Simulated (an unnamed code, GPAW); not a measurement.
# Ballistic transport through a Ag chain with a P atom bridging one bond, from relaxation to T(E), part 2 of 4

How well does a Ag chain with a P atom bridging one bond conduct once its atoms have relaxed, and how much do cheaper levels lose?

GPAW 26.7.0 and the unnamed code; unnamed-code plane waves; relaxation of the junction with the lead ends held (the session's first sound run).

So far. Step 2 (Relaxation): The relaxation lowered the energy of the cell by 0.218 eV.

### 3. Plane waves, PBE

Plane waves give the reference curve, free of the bias of atom-centred orbitals.

This step: unnamed-code plane waves; Landauer transmission by layers, zero bias (unnamed code).

File input.yaml:

```yaml
crystal:
  lattice:
    - [9.0, 0.0, 0.0]
    - [0.0, 9.0, 0.0]
    - [0.0, 0.0, 37.44]
  atoms:
    - { symbol: Ag, position: [0.5, 0.5, 0.0355235043] }
    - { symbol: Ag, position: [0.5, 0.5, 0.1065705128] }
    - { symbol: Ag, position: [0.5, 0.5, 0.1776175214] }
    - { symbol: Ag, position: [0.5, 0.5, 0.2486645299] }
    - { symbol: Ag, position: [0.5, 0.5, 0.3197115385] }
    - { symbol: Ag, position: [0.5638751137, 0.4990757662, 0.3903206008] }
    - { symbol: Ag, position: [0.4639640767, 0.5007011774, 0.4591863892] }
    - { symbol: P, position: [0.662798868, 0.4994223527, 0.4985881575] }
    - { symbol: Ag, position: [0.4723733596, 0.5006626127, 0.5404881574] }
    - { symbol: Ag, position: [0.5671619835, 0.4991194557, 0.6098889138] }
    - { symbol: Ag, position: [0.5, 0.5, 0.6802884615] }
    - { symbol: Ag, position: [0.5, 0.5, 0.7513354701] }
    - { symbol: Ag, position: [0.5, 0.5, 0.8223824786] }
    - { symbol: Ag, position: [0.5, 0.5, 0.8934294872] }
    - { symbol: Ag, position: [0.5, 0.5, 0.9644764957] }
kpoints:
  mp_grid: { grid: [1, 1, 2] }
hamiltonian:
  xc: pbe
scf:
  occupations: { method: fermi_dirac, width: 0.1 }
output:
  transmission:
    leads: [[0, 1]]
    e_range: [-2, 2]
    de: 0.025
    kmesh: [1, 1]
    reduced_basis: true
  write_potential: true
  write_density: true
  volumetric_format: npy
  elf: true
```

Started as:

```bash
> dft run input.yaml --threads 4 --pin off --max-ram 8192MiB --backend cpu --events-out ev --progress --plain --runs-dir out
```

Numbers of over 12 decimals in the logs are rounded to 6 here.

What it wrote:

```text
[...]
Crystal: 15 atoms, lattice volume = 3032.640 Å³
Basis set: ecut = 420 eV, 59161 PW (Γ)
Bands: 163, of which v1, the nominal top of the filled ones, is band 136 counted from 1 (135 counted from 0)
Symmetry: 1 space group operations
[...]
k-points: 2
[...]
SCF iter   1: F=—  HF=-107003.268512 eV  |F-HF|=—  |Δ(HF+E_count)|=         —  Δρ=1.26e-3  dr2=1.81e-1  ethr=1.77e-3  ⟨swp⟩=10.0  Hψ=1534  notcnv=0  defer=3
[...]
SCF iter  11: F=-107003.279734 eV  HF=-107003.279734 eV  |F-HF|=2.50e-8  |Δ(HF+E_count)|=   2.66e-8  Δρ=8.95e-7  dr2=5.23e-8  ethr=3.69e-11  ⟨swp⟩=16.0  Hψ=1511  notcnv=0
SCF 1 converged in 11 iterations: F = -107003.279734 eV  dr2 = 5.23e-8
[...]
transmission: 47 of 282 steps passed
transmission: 94 of 282 steps passed
[...]
transmission: 282 of 282 steps passed
WARN: The output density's exchange-correlation potential varies sharply where the density is thin. Do not read a vacuum level from v_tot or v_xc, or from such a field of the output density. On a cell that repeats whose density bears no net charge and no dipole along the vacuum's axis use v_es (v_loc + v_h of the components); under efield.dipole_correction with no amplitude use v_es + v_field, which holds any externa [...]
SCF converged after 11 iterations
Free energy (F): -107003.279734 eV
[...]
Internal energy: -107002.955950 eV  (E = F + TS)
E sigma→0 (E₀):  -107003.117842 eV
Entropy (-TS):   -0.323784 eV (-21.586 meV/atom)
Fermi energy:    -3.183645 eV
[...]
--- Band table (eV) ---
  k-point 0: bands = [... 132 lower, -3.8177, -3.7162, -3.2246, -3.2182, -3.0950, -2.4039, -2.1403, -1.4522, ... 23 higher]
  k-point 1: bands = [... 132 lower, -3.9298, -3.5509, -3.4422, -3.2182, -2.8471, -2.6525, -1.9202, -1.6219, ... 23 higher]
--- Transmission ---
  basis      : 717 plane waves across, 47 finite elements along
  points     : 1, standing for a mesh of 1 x 1
  filling    : by the input's occupations and mesh, since the crystals that have channels conduct as metals do. If one of these is a semiconductor, that mesh has misplaced its level
  energies   : 161 from -2.000000 to 2.000000 eV about the Fermi level, 0.025000 eV apart; the leads are filled to 0.000000 eV, and channels, transmission and decay are at 0.000000 eV
  crystal 0  : Ag1, at the sites [0, 1], period 2.6600 Å, over 26.60 Å; its Hamiltonian steps by up to 3.1 meV
    offset         : up to 0.0000 Å between an atom of the period and one for which it stands
    filled         : 15.0 meV over the level at which it is neutral
    channels       : 1.000000e0 a spin
    conductance    : 9.5655e13 S/m² at 300 K; may be off by some 0.0 % by where its bands' edges are placed, 0.0 % from the distance to neutral
  junction   : crystal 0 to crystal 0, 0.70 to 35.48 Å
    transmission   : 7.303343e-1 a spin
    error estimate : 3.997456e-5 a spin from the reduction of the transverse basis, at the most 2.446768e-4 at -0.975000 eV
    conductance    : 6.9733e13 S/m² at 300 K (6.9738e13 on every other energy)
    error estimate : 0.0 % from the energy spacing and 0.0 % from band edges of the leads and from resonances (wavevectors taken as independent; lower de), 0.0 % from the reduction of the transverse basis, 0.1 % from the steps of its leads' Hamiltonians or their offsets (lay more layers), 0.3 % from the distance to neutral
    resistance     : 3.8862e-3 Ω µm² beyond half of each lead's own
```

It took 87 s on 4 threads of Arm Neoverse V2, shared host; peak memory 4.4 GiB.

In the SCF lines HF is the Harris–Foulkes energy and dr2 the Hartree energy of the density residual, in eV; the loop may stop once dr2 is under the threshold and the program's other checks hold. Hψ counts applications of the Hamiltonian.

Numbers from this step:

```yaml
free_energy: -107003.2797 eV
lead_level: 0 eV from the Fermi level
transmission_at_the_fermi_level_one_spin: 0.7303
open_channels_of_the_lead_at_the_fermi_level_one_spin: 1
step_of_the_potential_along_the_lead: 3.1 meV
offset_of_the_lead: 0 Å
filling_of_the_lead_less_its_bulk_value_in_size: 15 meV
conductance: 0.7290 G₀
```

One spin. Transmission, zone mean against energy, zero at the Fermi level:

```csv
energy (eV),"transmission, zone mean"
-2.0000,0.00745
-1.7500,0
-1.5000,0
-1.2500,0
-1.0000,0.234
-0.7500,0.513
-0.5000,0.652
-0.2500,0.727
-0.1250,0.740
0.0000,0.730
0.2500,0.662
0.5000,0.577
0.7500,0.503
1.0000,0.436
1.2500,0.368
1.5000,0.316
1.7500,0.341
2.0000,0.620
```

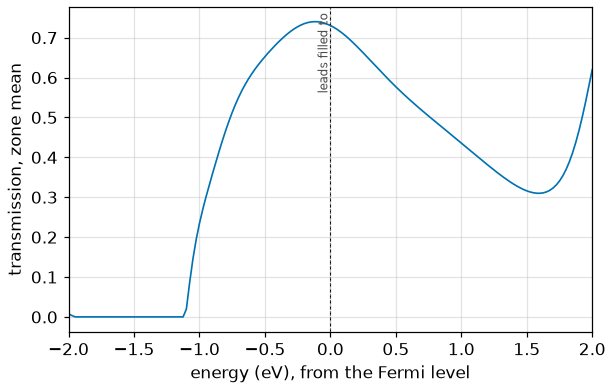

Transmission, zone mean against energy.

One spin. The open channels, zone mean by energy, zero at the Fermi level:

```csv
energy (eV),"open channels, zone mean"
-2.000,3
-1.800,1
-1.600,0
-1.400,0
-1.200,0
-1.000,1
-0.800,1
-0.600,1
-0.400,1
-0.200,1
0.000,1
0.200,1
0.400,1
0.600,1
0.800,1
1.000,1
1.200,1
1.400,1
1.600,1
1.800,1
2.000,1
```

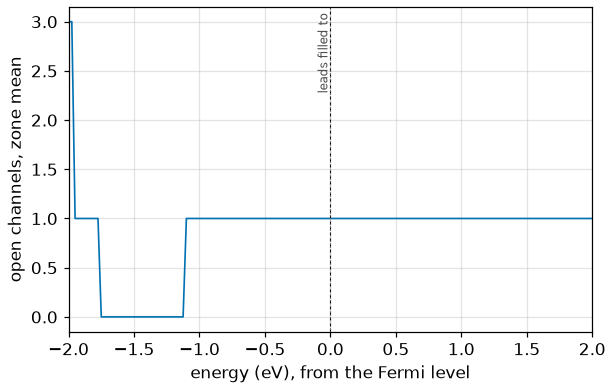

Open channels, zone mean, plotted against energy.

Crystal 0, spin -, k parallel (0, 0); distinct values, listed up to 1.5 1/Å. Im kz of the slowest decaying states against energy, zero at the Fermi level:

```csv
energy (eV),decay 1 (Å⁻¹),decay 2 (Å⁻¹),decay 3 (Å⁻¹),decay 4 (Å⁻¹)
-2.000,0.584,0.774,1.34,1.35
-1.500,0.251,0.313,0.383,0.974
-1.000,0.416,0.431,1.09,1.09
-0.500,0.472,0.553,1.18,1.18
0.000,0.500,0.646,1.12,1.17
0.500,0.507,0.718,1.05,1.12
1.000,0.494,0.775,0.986,1.08
1.500,0.462,0.821,0.914,1.03
2.000,0.407,0.837,0.858,0.978
```

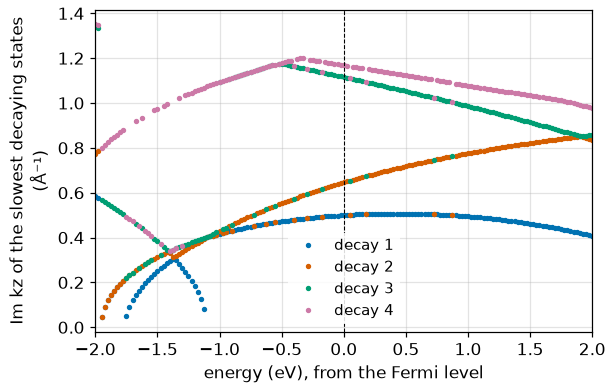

Im kz of the slowest decaying states against energy.

Crystal 0, spin -, k parallel (0, 0). The Re kz of states that move upwards by energy, zero at the Fermi level:

| energy (eV) | channel 1 (Å⁻¹) | channel 2 (Å⁻¹) | channel 3 (Å⁻¹) |
| --- | --- | --- | --- |
| -2.0000 | -0.103 | -0.103 | 0.941 |
| -1.7500 | - | - | - |
| -1.5000 | - | - | - |
| -1.2500 | - | - | - |
| -1.0000 | 0.196 | - | - |
| -0.7500 | 0.353 | - | - |
| -0.5000 | 0.453 | - | - |
| -0.2500 | 0.530 | - | - |
| 0.0000 | 0.594 | - | - |
| 0.2500 | 0.649 | - | - |
| 0.5000 | 0.697 | - | - |
| 0.7500 | 0.740 | - | - |
| 1.0000 | 0.780 | - | - |
| 1.2500 | 0.817 | - | - |
| 1.5000 | 0.852 | - | - |
| 1.7500 | 0.885 | - | - |
| 2.0000 | 0.917 | - | - |

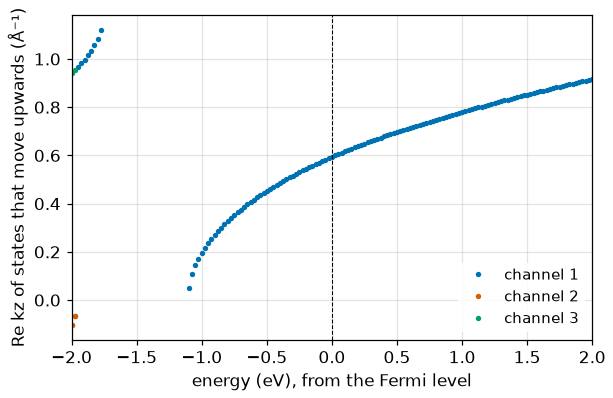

Re kz of states that move upwards against energy.

The electrostatic potential energy of an electron (with the applied field's), less the Fermi level, planar mean oscillates, so the rows of the table below give means over windows of 2.63 Å about each position, cut where the curve ends. Its maxima inside the range that stand out by 2 % of the span (Å: eV): 2.6: 4.83, 5.3: 4.82, 8.0: 4.82, 10.7: 4.77, 13.3: 4.72, 15.9: 4.52, 18.0: 3.63, 19.5: 3.80, 21.5: 4.53, 24.1: 4.72, 26.8: 4.77, 29.4: 4.82, 32.2: 4.82, 34.8: 4.83. Its first 14 minima: 1.3: 3.55, 3.9: 3.55, 6.6: 3.55, 9.4: 3.52, 12.0: 3.49, 14.6: 3.35, 17.3: 3.26, 18.7: 3.04, 20.2: 3.28, 22.8: 3.36, 25.4: 3.48, 28.1: 3.52, 30.9: 3.55, 33.5: 3.55.

Table of electrostatic potential energy of an electron (with the applied field's), less the Fermi level, planar mean by z; means over each step:

| z (Å) | electrostatic potential energy of an electron (with the applied field's), less the Fermi level, planar mean (eV) |
| --- | --- |
| 1.31 | 4.21 |
| 3.94 | 4.20 |
| 6.57 | 4.20 |
| 9.21 | 4.18 |
| 11.83 | 4.14 |
| 14.46 | 4.02 |
| 17.09 | 3.71 |
| 19.73 | 3.47 |
| 22.36 | 3.98 |
| 24.98 | 4.13 |
| 27.61 | 4.17 |
| 30.25 | 4.20 |
| 32.88 | 4.21 |
| 35.50 | 4.22 |

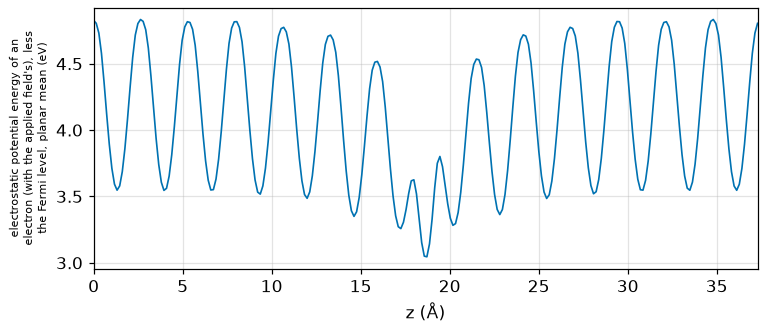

Electrostatic potential energy of an electron (with the applied field's), less the Fermi level, planar mean against z.

The valence density, planar mean oscillates, so the rows of the table below give means over windows of 2.63 Å about each position, cut where the curve ends. Its maxima inside the range that stand out by 2 % of the span (Å: e/Å³): 1.3: 0.235, 3.9: 0.234, 6.6: 0.231, 9.4: 0.233, 12.0: 0.235, 14.6: 0.235, 17.3: 0.235, 20.2: 0.235, 22.8: 0.235, 25.4: 0.235, 28.1: 0.233, 30.9: 0.231, 33.5: 0.234, 36.1: 0.235. Its minima: 2.6: 0.0113, 5.3: 0.0113, 8.0: 0.0115, 10.7: 0.0112, 13.3: 0.0116, 15.9: 0.0121, 18.7: 0.0397, 21.5: 0.0117, 24.1: 0.0117, 26.8: 0.0112, 29.4: 0.0115, 32.2: 0.0113, 34.8: 0.0113.

The valence density, planar mean by z; means over each step:

```
z (Å)  valence density, planar mean (e/Å³)
 1.31                               0.0891
 3.94                               0.0891
 6.57                               0.0891
 9.21                               0.0891
11.83                               0.0892
14.46                               0.0892
17.09                               0.0973
19.73                                0.102
22.36                               0.0894
24.98                               0.0892
27.61                               0.0888
30.25                               0.0888
32.88                               0.0887
35.50                               0.0887
```

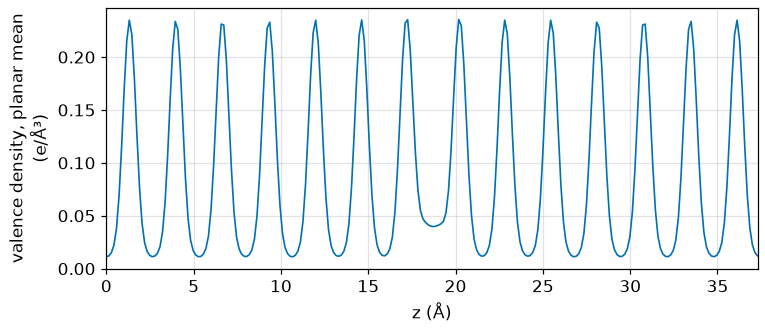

Valence density, planar mean, plotted against z.

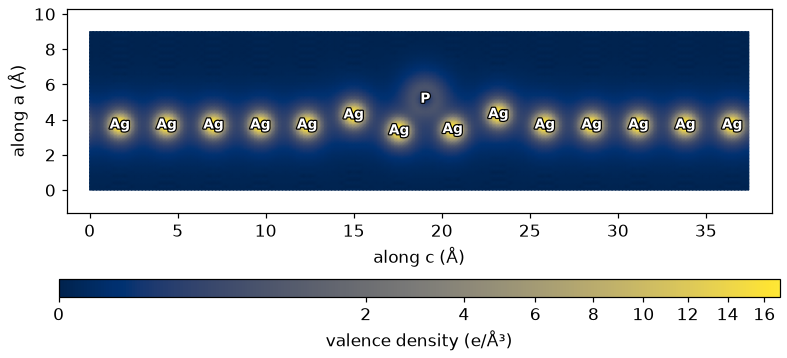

Valence density in the ca plane at fractional y = 0.499, with atoms of Ag and P within 0.2 Å of it. It is the smooth field of the valence electrons, not physical close to the nuclei. The colour scale is stretched toward low values.

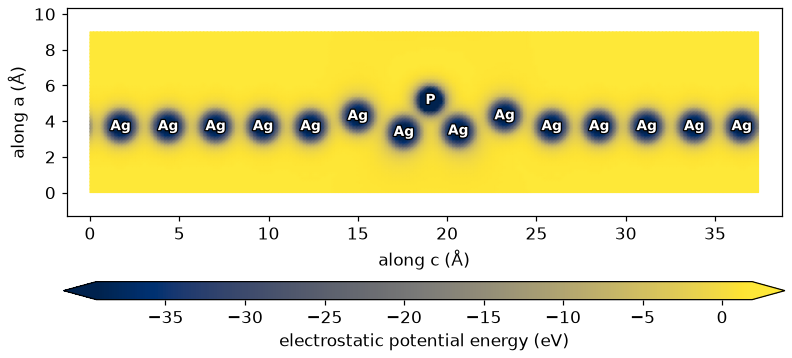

Electrostatic potential energy in the ca plane at fractional y = 0.499, with atoms of Ag and P within 0.2 Å of it. With pseudopotentials it is smooth inside the atoms' cores, unlike the true potential.

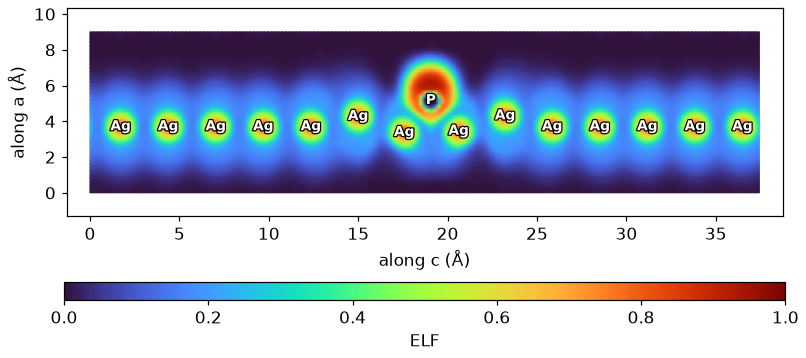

ELF in the ca plane at fractional y = 0.499, with atoms of Ag and P within 0.2 Å of it. It is the smooth field of the valence electrons, not physical close to the nuclei.

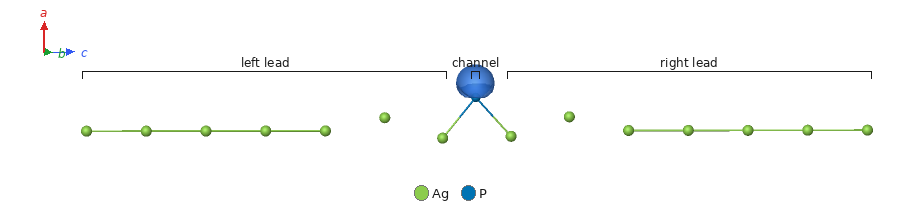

Surface of ELF = 0.85.

T at the Fermi level is 0.730 of 1 open channels a spin.

(Continued in part 3 of 4.)

[Logs are printed without paths, hosts, clocks, repeated set-up lines and the standing remarks that a program may print on its own settings, such as how far it seeks lower states.]

[Hosts, paths, dates, database ids (printed as entryN), source tags and the programs' standing remarks are cut or masked in the printed files.]
